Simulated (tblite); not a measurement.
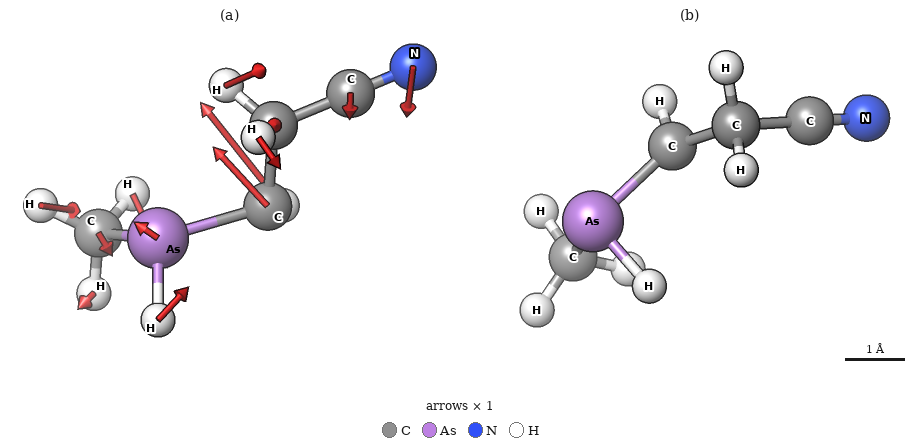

The structure of C4H7AsN (multiplicity 2) before (left) and after (right) a relaxation, at one scale. The red arrows give the displacements, at their true length.

The picture is a ball-and-stick view, seen from a free direction.

These are results of GFN2-xTB geometry optimisation, gas phase (tblite 0.8.0), not measurements. 

**Describe what moved and what it gained.**

The atom that moves furthest after the best rigid fit is an H atom (2.28 Å). By element the largest moves are H 2.28 Å, C 1.39 Å, N 1.08 Å, As 0.52 Å. Near-neighbour distances that change, for instance: As–C 1.976 → 1.899 Å, C–H 1.140 → 1.096 Å, As–H 1.546 → 1.511 Å, As–C 1.947 → 1.975 Å. Bond angles that change, for instance: As–C–C 103.5° → 122.8°, C–As–H 114.3° → 97.0°, C–As–H 109.1° → 95.2°. Over 234 geometry steps the energy falls by 28.9 kcal/mol. The run took 1.3 s on 1 thread of Arm Neoverse V1 (shared host).
